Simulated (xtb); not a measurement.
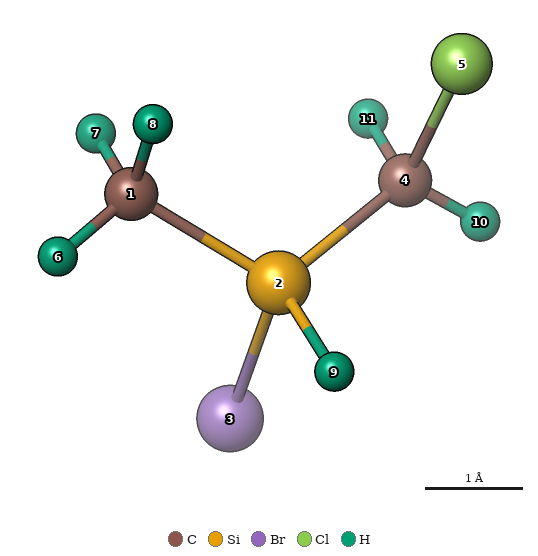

Figure 1. The input geometry (ball-and-stick view, seen at a tilt; atoms are numbered from 1 in the order of the input).

## Geometry relaxation of C2H6BrClSi (part 1 of 3)

C2H6BrClSi, SMILES C[SiH](Br)CCl, computed with GFN2-xTB (xtb 6.7.1).

Input (coord)
```
$coord
     -2.482948949668     -1.024326045853      1.185859834986  c
      0.626028470566      0.415475185760      1.160650888484  si
      3.257774455287     -2.611412531620      2.698793467623  br
      1.926178941570      0.743607230040     -2.135787363313  c
      0.038021289627      3.267790003748     -3.698307409460  cl
     -3.195035547950     -1.223465384866      3.144768833035  h
     -2.847023584839     -2.537713212760      0.046884105152  h
     -3.813750778413      0.399299130133      0.382688437498  h
      1.247748365568      2.627437409157      2.775043916752  h
      3.691013066619      1.154811634759     -2.353238148474  h
      1.644156214731     -0.956220316322     -3.353507980761  h
$end
```

File xtb.inp
```
$opt
   hessian=lindh-d2
$end
```

Hardware: 1 thread of Intel Xeon @ 2.70GHz, 189 GiB of memory available, shared host.

Command:
```bash
xtb coord --opt tight --input xtb.inp -P 1 > coord.out
```

The program's output
```
* xtb version 6.7.1
   ID    Z sym.   atoms
    1    6 c      1, 4
    2   14 si     2
    3   35 br     3
    4   17 cl     5
    5    1 h      6-11

           -------------------------------------------------
          |                Calculation Setup                |
           -------------------------------------------------

          program call               : xtb coord --opt tight --input xtb.inp -P 1
          coordinate file            : coord
          omp threads                :                     1

           -------------------------------------------------
          |                 G F N 2 - x T B                 |
           -------------------------------------------------

      * Hamiltonian:
        H0-scaling (s, p, d)           1.850000    2.230000    2.230000
        zeta-weighting                 0.500000
      * Dispersion:
        s8                             2.700000
        a1                             0.520000
        a2                             5.000000
        s9                             5.000000
      * Repulsion:
        kExp                           1.500000    1.000000
        rExp                           1.000000
      * Coulomb:
        alpha                          2.000000
        third order                    shell-resolved
        anisotropic                    true
        a3                             3.000000
        a5                             4.000000
        cn-shift                       1.200000
        cn-exp                         4.000000
        max-rad                        5.000000

          ...................................................
          :                      SETUP                      :
          :.................................................:
          :  # basis functions                  44          :
          :  # atomic orbitals                  41          :
          :  # shells                           19          :
          :  # electrons                        32          :
          :  max. iterations                   250          :
          :  Hamiltonian                  GFN2-xTB          :
          :  restarted?                      false          :
          :  GBSA solvation                  false          :
          :  PC potential                    false          :
          :  electronic temp.          300.0000000     K    :
          :  accuracy                    1.0000000          :
          :  -> integral cutoff          0.2500000E+02      :
          :  -> integral neglect         0.1000000E-07      :
          :  -> SCF convergence          0.1000000E-05 Eh   :
          :  -> wf. convergence          0.1000000E-03 e    :
          :  Broyden damping             0.4000000          :
          :  net charge                          0          :
          :  unpaired electrons                  0          :
          ...................................................

 iter      E             dE          RMSdq      gap      omega  full diag
   1    -17.7361247 -0.177361E+02  0.634E+00    5.74       0.0  T
   2    -17.8432434 -0.107119E+00  0.351E+00    4.53       1.0  T
   3    -17.8676038 -0.243604E-01  0.256E+00    5.42       1.0  T
   4    -17.8729547 -0.535088E-02  0.124E+00    4.99       1.0  T
   5    -17.8777411 -0.478637E-02  0.896E-01    5.22       1.0  T
   6    -17.8787920 -0.105095E-02  0.614E-01    5.20       1.0  T
   7    -17.8789637 -0.171658E-03  0.558E-01    5.20       1.0  T
   8    -17.8795141 -0.550467E-03  0.232E-01    5.26       1.0  T
   9    -17.8795937 -0.795040E-04  0.910E-02    5.30       1.0  T
  10    -17.8796213 -0.276978E-04  0.359E-02    5.29       1.0  T
  11    -17.8796264 -0.508726E-05  0.186E-02    5.30       1.6  T
  12    -17.8796270 -0.541948E-06  0.145E-02    5.30       2.1  T
  13    -17.8796279 -0.884126E-06  0.753E-03    5.30       4.0  T
  14    -17.8796280 -0.166874E-06  0.373E-03    5.30       8.1  T
  15    -17.8796280  0.153891E-07  0.243E-03    5.30      12.4  T
  16    -17.8796280 -0.321613E-07  0.614E-04    5.30      49.1  T
  17    -17.8796280 -0.114382E-08  0.249E-04    5.30     121.0  T

   *** convergence criteria satisfied after 17 iterations ***

         #    Occupation            Energy/Eh            Energy/eV
      -------------------------------------------------------------
         1        2.0000           -1.0645040             -28.9666
       ...           ...                  ...                  ...
        10        2.0000           -0.4754989             -12.9390
        11        2.0000           -0.4665584             -12.6957
        12        2.0000           -0.4498965             -12.2423
        13        2.0000           -0.4290678             -11.6755
        14        2.0000           -0.4275394             -11.6339
        15        2.0000           -0.4213036             -11.4643
        16        2.0000           -0.4150189             -11.2932 (HOMO)
        17                         -0.2202012              -5.9920 (LUMO)
        18                         -0.2039000              -5.5484
        19                         -0.1871708              -5.0932
        20                         -0.1639651              -4.4617
        21                         -0.0916748              -2.4946
       ...                                ...                  ...
        41                          0.8100414              22.0423
      -------------------------------------------------------------
                  HL-Gap            0.1948177 Eh            5.3013 eV
             Fermi-level           -0.3176101 Eh           -8.6426 eV

 SCC (total)                   0 d,  0 h,  0 min,  0.020 sec
 SCC setup                      ...        0 min,  0.000 sec (  0.453%)
 Dispersion                     ...        0 min,  0.000 sec (  0.226%)
 classical contributions        ...        0 min,  0.000 sec (  0.078%)
 integral evaluation            ...        0 min,  0.002 sec (  7.624%)
 iterations                     ...        0 min,  0.016 sec ( 76.960%)
 molecular gradient             ...        0 min,  0.003 sec ( 14.162%)
 printout                       ...        0 min,  0.000 sec (  0.447%)

         :::::::::::::::::::::::::::::::::::::::::::::::::::::
         ::                     SUMMARY                     ::
         :::::::::::::::::::::::::::::::::::::::::::::::::::::
         :: total energy             -17.715707574462 Eh    ::
         :: gradient norm              0.193069733290 Eh/a0 ::
         :: HOMO-LUMO gap              5.301259832989 eV    ::
         ::.................................................::
         :: SCC energy               -17.879610618354 Eh    ::
         :: -> isotropic ES            0.030886527848 Eh    ::
         :: -> anisotropic ES         -0.006538662933 Eh    ::
         :: -> anisotropic XC         -0.014387639617 Eh    ::
         :: -> dispersion             -0.008267376522 Eh    ::
         :: repulsion energy           0.163903043892 Eh    ::
         :: add. restraining           0.000000000000 Eh    ::
         :: total charge              -0.000000000000 e     ::
         :::::::::::::::::::::::::::::::::::::::::::::::::::::

      -----------------------------------------------------------
     |                   =====================                   |
     |                        A N C O P T                        |
     |                   =====================                   |
     |               Approximate Normal Coordinate               |
     |                Rational Function Optimizer                |
      -----------------------------------------------------------
      -----------------------------------------------------------
     |                   =====================                   |
     |                        A N C O P T                        |
     |                   =====================                   |
     |               Approximate Normal Coordinate               |
     |                Rational Function Optimizer                |
      -----------------------------------------------------------

          ...................................................
          :                      SETUP                      :
          :.................................................:
          :   optimization level             tight          :
          :   max. optcycles                   200          :
          :   ANC micro-cycles                  20          :
          :   degrees of freedom                27          :
          :.................................................:
          :   RF solver                   davidson          :
          :   write xtbopt.log                true          :
          :   linear?                        false          :
          :   energy convergence         0.1000000E-05 Eh   :
          :   grad. convergence          0.8000000E-03 Eh/α :
          :   maxmium RF displ.          1.0000000          :
          :   Hlow (freq-cutoff)         0.1000000E-01      :
          :   Hmax (freq-cutoff)         5.0000000          :
          :   S6 in model hess.         20.0000000          :
          ...................................................

generating ANC from exact Hessian ...
Using Lindh-Hessian
 Shifting diagonal of input Hessian by    9.7573624077915734E-003
 Lowest  eigenvalues of input Hessian
    0.000000    0.000000    0.000000    0.000000    0.000000    0.000000
    0.010000    0.011386    0.011850    0.012593    0.014396    0.016788
    0.025935    0.030466    0.053581    0.058579    0.065607    0.073012
 Highest eigenvalues
    0.819849    0.950332    0.981787    1.103804    1.324927    1.393091

........................................................................
.............................. CYCLE    1 ..............................
........................................................................

 iter      E             dE          RMSdq      gap      omega  full diag
   1    -17.8796280 -0.178796E+02  0.137E-04    5.30       0.0  T
   2    -17.8796280 -0.103384E-10  0.910E-05    5.30     331.4  T
   3    -17.8796280 -0.114042E-11  0.710E-05    5.30     424.8  T
     SCC iter.                  ...        0 min,  0.002 sec
     gradient                   ...        0 min,  0.003 sec
 * total energy  :   -17.7157076 Eh     change       -0.1559251E-09 Eh
   gradient norm :     0.1930694 Eh/α   predicted     0.0000000E+00 (-100.00%)
   displ. norm   :     0.2846320 α      lambda       -0.3726699E-01
   maximum displ.:     0.1006687 α      in ANC's #27, #16, #19, ...

........................................................................
.............................. CYCLE    2 ..............................
........................................................................

 iter      E             dE          RMSdq      gap      omega  full diag
   1    -17.8724927 -0.178725E+02  0.792E-01    5.53       0.0  T
   2    -17.8728112 -0.318465E-03  0.466E-01    5.59       1.0  T
   3    -17.8727841  0.271029E-04  0.327E-01    5.51       1.0  T
   4    -17.8729351 -0.151052E-03  0.131E-01    5.56       1.0  T
   5    -17.8729795 -0.443751E-04  0.719E-02    5.54       1.0  T
   6    -17.8729821 -0.260794E-05  0.401E-02    5.54       1.0  T
   7    -17.8729861 -0.400727E-05  0.120E-02    5.54       2.5  T
   8    -17.8729864 -0.256612E-06  0.953E-03    5.54       3.2  T
   9    -17.8729868 -0.440861E-06  0.653E-03    5.54       4.6  T
  10    -17.8729870 -0.145750E-06  0.288E-03    5.54      10.5  T
  11    -17.8729870 -0.167322E-07  0.217E-03    5.54      13.9  T
  12    -17.8729870 -0.879618E-08  0.913E-04    5.54      33.0  T
  13    -17.8729870 -0.141953E-08  0.453E-04    5.54      66.6  T
     SCC iter.                  ...        0 min,  0.013 sec
     gradient                   ...        0 min,  0.003 sec
 * total energy  :   -17.7381346 Eh     change       -0.2242704E-01 Eh
   gradient norm :     0.0503599 Eh/α   predicted    -0.2014309E-01 ( -10.18%)
   displ. norm   :     0.1835150 α      lambda       -0.4879956E-02
   maximum displ.:     0.0638409 α      in ANC's #16, #11, #5, ...

........................................................................
.............................. CYCLE    3 ..............................
........................................................................

 iter      E             dE          RMSdq      gap      omega  full diag
   1    -17.8700198 -0.178700E+02  0.469E-01    5.44       0.0  T
   2    -17.8700776 -0.578039E-04  0.300E-01    5.47       1.0  T
   3    -17.8700864 -0.878654E-05  0.143E-01    5.48       1.0  T
   4    -17.8701003 -0.139156E-04  0.650E-02    5.49       1.0  T
   5    -17.8701048 -0.441144E-05  0.471E-02    5.48       1.0  T
   6    -17.8701055 -0.695123E-06  0.440E-02    5.48       1.0  T
   7    -17.8701099 -0.446292E-05  0.273E-02    5.48       1.1  T
   8    -17.8701117 -0.179884E-05  0.156E-02    5.48       1.9  T
   9    -17.8701124 -0.694158E-06  0.528E-03    5.48       5.7  T
  10    -17.8701124 -0.266586E-07  0.243E-03    5.48      12.4  T
  11    -17.8701124 -0.584948E-08  0.100E-03    5.48      30.1  T
  12    -17.8701124 -0.132427E-08  0.249E-04    5.48     120.9  T
  13    -17.8701124 -0.100858E-09  0.776E-05    5.48     388.7  T
     SCC iter.                  ...        0 min,  0.005 sec
     gradient                   ...        0 min,  0.003 sec
 * total energy  :   -17.7407026 Eh     change       -0.2567984E-02 Eh
   gradient norm :     0.0121940 Eh/α   predicted    -0.2522149E-02 (  -1.78%)
   displ. norm   :     0.0897295 α      lambda       -0.5782031E-03
   maximum displ.:     0.0414257 α      in ANC's #6, #4, #9, ...
```

Time and hardware: the xtb run behind this (11 atoms in its input) took 0.16 s (wall time) on one thread of Intel Xeon at 2.7 GHz. The machine was shared with other jobs.
